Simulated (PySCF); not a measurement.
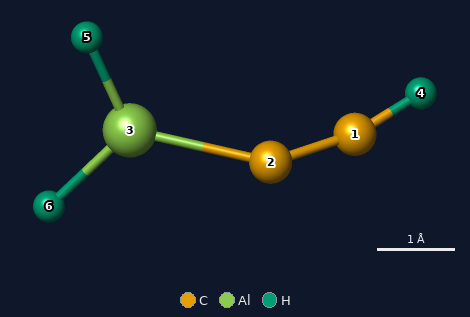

*The structure as given in the input (ball-and-stick view, seen at a tilt; atoms are numbered from 1 in the order of the input). Sticks mark near contacts.*

NMR shielding calculation, with input and output: C2H3Al

The run: NMR shielding calculation of C2H3Al (ethynylalumane), SMILES C#[C][AlH2]. Method and program: GIAO PBE0/pcSseg-1 NMR shielding, non-relativistic, gas phase (PySCF 2.14.0).

The geometry comes from this level: GFN2-xTB, MD frame at 10500 fs, 600 K. Figures and captions count atoms from 1; the log counts them from 0 in places.

The program's output
```
coarse grid: 5656 points
cycle   1  E = -320.0621344653  dE =  7.244e-02  |g| = 3.393e-01  |ddm| = 2.232e+00
cycle   2  E = -320.0321215445  dE =  3.001e-02  |g| = 4.733e-01  |ddm| = 6.809e-01
cycle   3  E = -320.0865870614  dE = -5.447e-02  |g| = 1.722e-01  |ddm| = 4.253e-01
cycle   4  E = -320.0944756693  dE = -7.889e-03  |g| = 2.203e-02  |ddm| = 1.333e-01
cycle   5  E = -320.0946258023  dE = -1.501e-04  |g| = 3.088e-03  |ddm| = 2.669e-02
cycle   6  E = -320.0946289948  dE = -3.192e-06  |g| = 5.300e-04  |ddm| = 4.024e-03
final grid: 50424 points
cycle   7  E = -320.1126906843  dE = -7.495e-06  |g| = 3.381e-03  |ddm| = 1.143e-02
cycle   8  E = -320.1126903623  dE =  3.220e-07  |g| = 3.534e-03  |ddm| = 6.331e-03
cycle   9  E = -320.1126938352  dE = -3.473e-06  |g| = 8.975e-04  |ddm| = 3.415e-03
cycle  10  E = -320.1126940419  dE = -2.067e-07  |g| = 2.094e-04  |ddm| = 7.033e-04
cycle  11  E = -320.1126940524  dE = -1.048e-08  |g| = 1.926e-05  |ddm| = 1.446e-04
cycle  12  E = -320.1126940524  dE = -7.225e-11  |g| = 3.549e-06  |ddm| = 2.142e-05
```

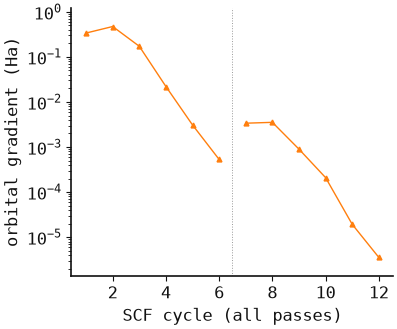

*Convergence of the self-consistent field: orbital gradient against the SCF cycle. The dotted line marks the change from a coarse to the final integration grid.*

The first 6 cycles use a coarse grid, the final grid takes over at cycle 7, and the field converges after 12 cycles in all.

```
converged SCF energy = -320.1126940524

GIAO shielding tensors (ppm)
atom      isotropic    diamagn.    paramagn.     s11        s22        s33       span
  0 C       53.833     271.973    -218.140    -47.533    -28.759    237.789    285.322
  1 C       68.017     274.235    -206.219    -46.451    -31.088    281.589    328.040
  2 Al     318.649     796.464    -477.815    213.839    342.247    399.862    186.023
  3 H       28.268      33.047      -4.779     22.708     24.412     37.684     14.976
  4 H       27.334      33.013      -5.679     24.871     25.355     31.776      6.905
  5 H       26.943      27.296      -0.353     24.582     24.920     31.328      6.746
```

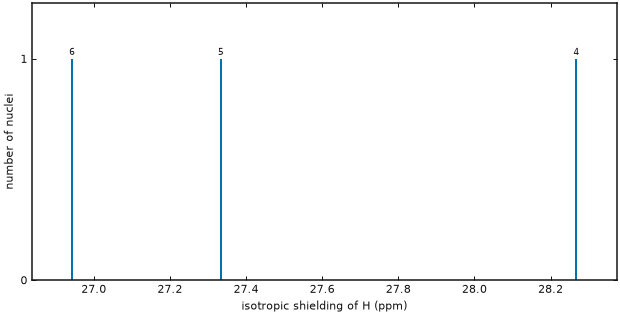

*Isotropic shieldings of the hydrogen nuclei in this fixed geometry, labelled by atom number; shielding grows to the right, so chemical shift grows to the left.*

The least shielded is H6 (26.9 ppm), the most shielded H4 (28.3 ppm).

This output came from the following input.

Input
```
{"job": {"kind": "nmr", "xc": "PBE0", "basis": "pcSseg-1", "pop": false}, "charge": 0, "multiplicity": 1}
C      0.839161    -3.972735    -4.330230
C      1.064578    -3.007115    -5.097014
Al     2.215829    -1.525777    -5.278004
H      0.614367    -4.600344    -3.507887
H      2.131103    -0.353062    -4.418928
H      3.194644    -1.375050    -6.454816
```

The first line tells a small driver script what to run in PySCF; the rest is the geometry in Å.

Launched with:
```bash
OMP_NUM_THREADS=1 python <driver script> task.json out
```

Summary

| quantity | value |
| --- | --- |
| outcome | converged |
| total energy | −320.112694 hartree |
| HOMO | −8.04 eV |
| LUMO | −1.73 eV |
| dipole moment | 1.57 D |
| isotropic shielding, C | 53.8 to 68.0 ppm |
| isotropic shielding, Al | 318.6 ppm |
| isotropic shielding, H | 26.9 to 28.3 ppm |
| hardware | 1 CPU thread, shared host |
| wall time | 1.8 s |
| peak memory | 0.34 GiB |

Hardware used: one thread of Arm Neoverse V1. The machine was shared with other jobs.
